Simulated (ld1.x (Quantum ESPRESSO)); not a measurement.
# Fluorine: generating and testing a PAW potential

Aim: build the potential from the settings below, then test how well it stands in for the atom: other configurations, scattering, ghost states and the plane-wave cutoff that it needs.

The numbers are computed with ld1.x (Quantum ESPRESSO) 7.5 (PBE, scalar-relativistic, spin-unpolarised reference atom).

### 1 The atom and the settings

Typed settings, in words:

```
element                 : fluorine (F, Z = 9)
type                    : PAW
frozen core             : [He]
valence charge          : 7
reference configuration : 2s2 2p4 (charge +1)
partial waves           : 2s (bound): rcut 0.46, rcutus 0.58 bohr; 2s channel at -3.15 Ry: rcut 0.46, rcutus 0.58 bohr; 2p (bound): rcut 0.90, rcutus 1.18 bohr; 2p channel at -0.5 Ry: rcut 0.90, rcutus 1.18 bohr
local potential         : all-electron potential smoothed inside 0.72 bohr (lloc = -2)
core correction         : Bessel-smoothed model core inside 0.70 bohr
augmentation charge     : BG, radius 0.46 bohr
```

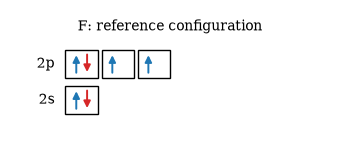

The outer shells as boxes. The arrows follow Hund's rule for the drawing; the calculation itself is spin-unpolarised.

### 2 The generation run

F.in reads:

```
 &input
   title='F', zed=9., rel=1, dft='PBE', iswitch=3,
   config='[He] 2s2 2p4',
   nld=2, rlderiv=1.30, eminld=-5.0, emaxld=5.0, deld=0.02
 /
 &inputp
   pseudotype=3, lpaw=.true., tm=.true., lloc=-2, rcloc=0.72,
   nlcc=.true., new_core_ps=.true., rcore=0.70,
   which_augfun='BG', rmatch_augfun=0.46,
   file_pseudopw='F.UPF', file_wfcaegen='ae.wfc', file_wfcncgen='nc.wfc', file_beta='beta', file_chi='chi', file_wfcusgen='us.wfc'
 /
4
2S  1  0   2.00   0.00  0.46  0.58  0.0
2S  1  0   0.00  -3.15  0.46  0.58  0.0
2P  2  1   4.00   0.00  0.90  1.18  0.0
2P  2  1   0.00  -0.50  0.90  1.18  0.0
 &test
   configts(1)='2s2 2p4'
 /
```

Launch:

```bash
$ ld1.x < F.in > F.out
```

Output in F.out (without the banner and most projector matrices):

```text
     Program LD1 v.7.5
     --------------------------- All-electron run ----------------------------

     F
     scalar relativistic calculation

     atomic number is  9.00
     dft =PBE   lsd =0 sic =0 latt =0  beta=0.20 tr2=1.0E-14
     Exchange-correlation= PBE
                           (   1   4   3   4   0   0   0)
     mesh =1105 r(mesh) =  99.76081 a.u. xmin = -7.00 dx = 0.01250
     1 Ry =  13.60569312 eV, c = 137.03599908

     n l     nl                  e(Ry)          e(Ha)          e(eV)
     1 0     1S 1( 2.00)       -50.2821       -25.1410      -684.1226
     2 0     2S 1( 2.00)        -3.4829        -1.7415       -47.3875
     2 1     2P 1( 4.00)        -2.0807        -1.0403       -28.3087

     final scf error:  2.1E-15 reached in  24 iterations

     Etot =    -198.064175 Ry,     -99.032088 Ha,   -2694.800387 eV

     Ekin =     197.957838 Ry,      98.978919 Ha,    2693.353589 eV
     Encl =    -464.349038 Ry,    -232.174519 Ha,   -6317.790508 eV
     Eh   =      87.742187 Ry,      43.871093 Ha,    1193.793270 eV
     Exc  =     -19.415162 Ry,      -9.707581 Ha,    -264.156738 eV

     normalization and overlap integrals

     s(1S/1S) =  1.000000  <r> =   0.1763  <r2> =    0.0420  r(max) =   0.1139
     s(2S/2S) =  1.000000  <r> =   0.9615  <r2> =    1.1139  r(max) =   0.7522
     s(2P/2P) =  1.000000  <r> =   0.9832  <r2> =    1.2443  r(max) =   0.6806

     ------------------------ End of All-electron run ------------------------

     --------------------- Generating PAW atomic setup --------------------

      Generating local potential from pseudized AE potential:
      Matching radius rcloc =   0.7200
      Enforcing V''(0)=0 (lloc=-2)

      Local pseudo, rcloc= 0.725 Estimated cut-off energy=    56.81 Ry

      Computing core charge for nlcc:

       r > 0.71 : true rho core
      Core charge pseudized with two Bessel functions
      Integrated core pseudo-charge :   0.10
      Wfc-us  2S rcutus= 0.579  Estimated cut-off energy=   124.21 Ry
      Wfc-us  2S rcutus= 0.579  Estimated cut-off energy=   124.63 Ry
      Wfc-us  2P rcutus= 1.195  Estimated cut-off energy=    55.24 Ry
      Wfc-us  2P rcutus= 1.195  Estimated cut-off energy=    66.77 Ry

     Required augmentation: BG   radius:    0.460000
     Message from routine us2paw:
     WARNING: using Bloechl style augmentation functions is not a good idea, as analytical overlap are not implemented in pwscf: use BESSEL or GAUSS instead.
     Message from routine us2paw:
     WARNING: using Bloechl style augmentation functions is not a good idea, as analytical overlap are not implemented in pwscf: use BESSEL or GAUSS instead.
     Message from routine us2paw:
     WARNING: using Bloechl style augmentation functions is not a good idea, as analytical overlap are not implemented in pwscf: use BESSEL or GAUSS instead.
     Message from routine us2paw:
     WARNING: using Bloechl style augmentation functions is not a good idea, as analytical overlap are not implemented in pwscf: use BESSEL or GAUSS instead.
     [... 1 repeated line left out ...]
     WARNING: using Bloechl style augmentation functions is not a good idea, as analytical overlap are not implemented in pwscf: use BESSEL or GAUSS instead.
     [... 1 repeated line left out ...]
     WARNING: using Bloechl style augmentation functions is not a good idea, as analytical overlap are not implemented in pwscf: use BESSEL or GAUSS instead.
     [... 1 repeated line left out ...]
     WARNING: using Bloechl style augmentation functions is not a good idea, as analytical overlap are not implemented in pwscf: use BESSEL or GAUSS instead.
     [... 1 repeated line left out ...]
     WARNING: using Bloechl style augmentation functions is not a good idea, as analytical overlap are not implemented in pwscf: use BESSEL or GAUSS instead.
     [... 1 repeated line left out ...]
     WARNING: using Bloechl style augmentation functions is not a good idea, as analytical overlap are not implemented in pwscf: use BESSEL or GAUSS instead.
     [... 1 repeated line left out ...]
     WARNING: using Bloechl style augmentation functions is not a good idea, as analytical overlap are not implemented in pwscf: use BESSEL or GAUSS instead.
     [... 1 repeated line left out ...]
     WARNING: using Bloechl style augmentation functions is not a good idea, as analytical overlap are not implemented in pwscf: use BESSEL or GAUSS instead.
     [... 1 repeated line left out ...]
     WARNING: using Bloechl style augmentation functions is not a good idea, as analytical overlap are not implemented in pwscf: use BESSEL or GAUSS instead.
     [... 1 repeated line left out ...]
     WARNING: using Bloechl style augmentation functions is not a good idea, as analytical overlap are not implemented in pwscf: use BESSEL or GAUSS instead.
     [... 1 repeated line left out ...]
     WARNING: using Bloechl style augmentation functions is not a good idea, as analytical overlap are not implemented in pwscf: use BESSEL or GAUSS instead.
     [... 1 repeated line left out ...]
     WARNING: using Bloechl style augmentation functions is not a good idea, as analytical overlap are not implemented in pwscf: use BESSEL or GAUSS instead.
     [... 1 repeated line left out ...]
     WARNING: using Bloechl style augmentation functions is not a good idea, as analytical overlap are not implemented in pwscf: use BESSEL or GAUSS instead.
     [... 1 repeated line left out ...]
     WARNING: using Bloechl style augmentation functions is not a good idea, as analytical overlap are not implemented in pwscf: use BESSEL or GAUSS instead.
     [... 1 repeated line left out ...]
     WARNING: using Bloechl style augmentation functions is not a good idea, as analytical overlap are not implemented in pwscf: use BESSEL or GAUSS instead.
     [... 1 repeated line left out ...]
     WARNING: using Bloechl style augmentation functions is not a good idea, as analytical overlap are not implemented in pwscf: use BESSEL or GAUSS instead.
     [... 1 repeated line left out ...]
     WARNING: using Bloechl style augmentation functions is not a good idea, as analytical overlap are not implemented in pwscf: use BESSEL or GAUSS instead.
     [... 1 repeated line left out ...]
     WARNING: using Bloechl style augmentation functions is not a good idea, as analytical overlap are not implemented in pwscf: use BESSEL or GAUSS instead.
     Gaussians generated with zeta:   130.257561

     Estimated PAW energy =  -57.652130 Ryd

     The PAW screened D coefficients
     1.17867     1.44527     0.00000     0.00000
     1.44527     1.77200     0.00000     0.00000
     0.00000     0.00000    -1.31662    -0.81028
     0.00000     0.00000    -0.81028    -0.48551

     The PAW descreened D coefficients (US)
     1.56000     1.90618     0.00000     0.00000
     1.90618     2.32906     0.00000     0.00000
     0.00000     0.00000     2.86971     2.10421
     0.00000     0.00000     2.10421     1.54028

     ------------------- End of pseudopotential generation -------------------

     [... the all-electron block is printed once more ...]


     Computing logarithmic derivative in   1.29569
     Computing logarithmic derivative in   1.29569
     Computing the partial wave expansion
     R is outside the sphere for l=    0 j= 0.00
     R is outside the sphere for l=    0 j= 0.00
     R is outside the sphere for l=    1 j= 0.00
     R is outside the sphere for l=    1 j= 0.00

     ---------------------- Testing the pseudopotential ----------------------

     F
     scalar relativistic calculation

     atomic number is  9.00   valence charge is  7.00
     dft = SLA  PW   PBX  PBC   lsd =0 sic =0 latt =0  beta=0.20 tr2=1.0E-14
     mesh =1105 r(mesh) =  99.76081 xmin = -7.00 dx = 0.01250

     n l     nl             e AE (Ry)        e PS (Ry)    De AE-PS (Ry)
     1 0     2S   1( 2.00)       -3.48292       -3.48300        0.00008
     2 1     2P   1( 4.00)       -2.08065       -2.08066        0.00001

     eps = 2.4E-15  iter =  4

     Etot =    -198.064175 Ry,     -99.032088 Ha,   -2694.800387 eV
     Etotps =   -57.652307 Ry,     -28.826153 Ha,    -784.399595 eV

     Ekin =      49.004059 Ry,      24.502029 Ha,     666.734185 eV
     Encl =    -121.153094 Ry,     -60.576547 Ha,   -1648.371816 eV
     Ehrt =      33.911881 Ry,      16.955941 Ha,     461.394648 eV
     Ecxc =     -19.415153 Ry,      -9.707576 Ha,    -264.156612 eV
     (Ecc =      -0.099080 Ry,      -0.049540 Ha,      -1.348053 eV)

     ---------------------- End of pseudopotential test ----------------------
```

Run time: 2.3 s. Hardware: 1 thread, shared host. (Generation and the later configuration tests together.)

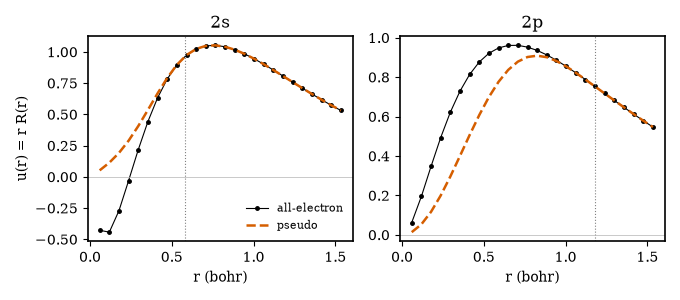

All-electron and pseudo partial waves (2s, 2p), with the matching radii dotted. The curves join 26 sampled radii.

(Continued in part 2 of 2.)
